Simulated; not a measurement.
# Nb₂CS₂ MXene monolayer: how its atoms lie

Nb₂CS₂ MXene monolayer; a = 3.250 Å in the plane. The picture shows the structure after relaxing cell and atoms with PBE with D3(BJ) dispersion.

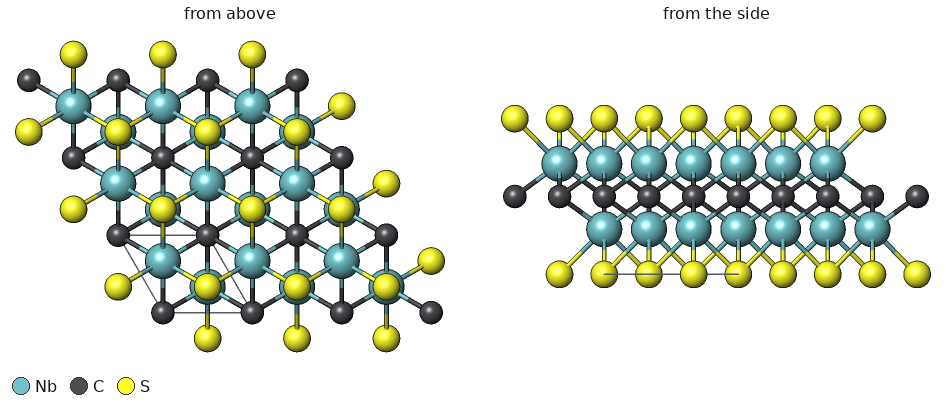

From bottom to top the planes hold S, Nb, C, Nb, S, and the layer measures 5.66 Å from the lowest to the highest nuclei. Each Nb has three C and three S neighbours, 2.22–2.49 Å away, at the corners of a distorted octahedron. Seen from above, the upper and lower neighbours of Nb show at different places, turned by about 60°, which tells the octahedron from a prism.

Run time: 33 s on 2 threads of Arm Neoverse V2, shared host (cell relaxation, PBE-D3(BJ), Nb2CS2, 5 atoms, k-mesh 12×12×1, cutoff 420 eV).
